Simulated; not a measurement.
# How bonds meet in 80SiO₂–20Na₂O (mol %) glass

An 80SiO₂–20Na₂O (mol %) glass at 2.37 g/cm³. 165 atoms were melted at 4500 K with the pair potential of Pedone and co-workers (2006) and cooled to 300 K at 20 K/ps. After that cell and atoms were relaxed with PBE.

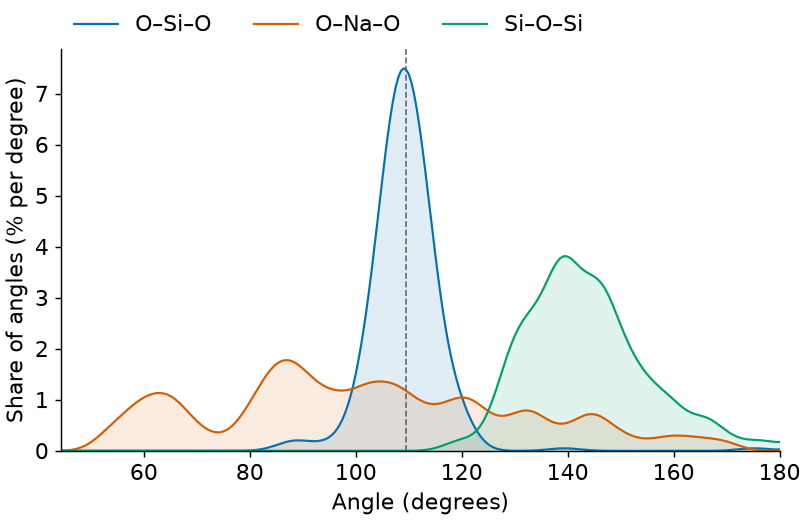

The O–Si–O angles average 109.3° with a standard deviation of 6.8°; 43 of the 44 Si atoms have four neighbours, and a regular tetrahedron has 109.5° (dashed). The O–Na–O angles average 102.4° with a standard deviation of 28.5°; 10 of the 22 Na atoms have five neighbours, 6 six, 4 four and 2 three, counted to 3.1 Å. The Si–O–Si angles average 143.4° with a standard deviation of 11.1°. The curves are smoothed by 3°.

Values given without a source come from calculations.

Measured cost: 45 min on 4 threads of Arm Neoverse N1, shared host (cell relaxation, PBE, Na2Si4O9, 165 atoms, k-mesh 1×1×1, cutoff 420 eV).
